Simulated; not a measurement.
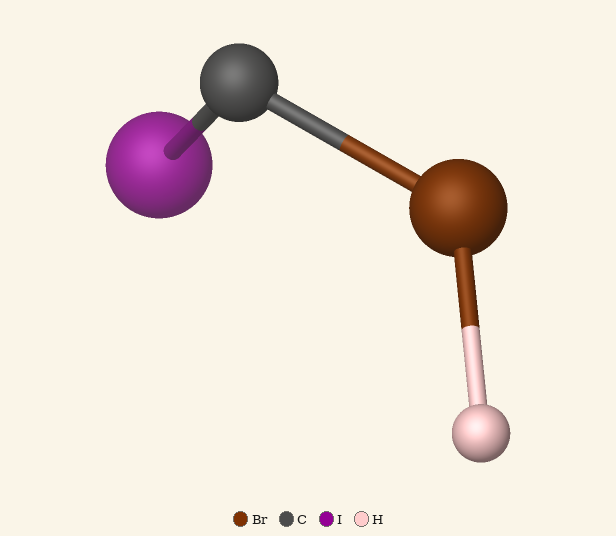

Charge −1, singlet. The computed structure is the end point of a PBE0-D4/def2-TZVPD optimisation. No frequency run is at hand to confirm it as a minimum. Properties computed with RKS PBE0-D4/def2-TZVPPD, core potentials on I.

**Give the HOMO energy (Kohn–Sham orbital) at this level.**

−0.51 eV.

Time and hardware: the PBE0-D4/def2-TZVPPD run behind this (4 atoms in its input) took 4.3 s of wall time on 2 threads of Arm Neoverse V1. The host was shared, so the time is rough. The program was a development build.
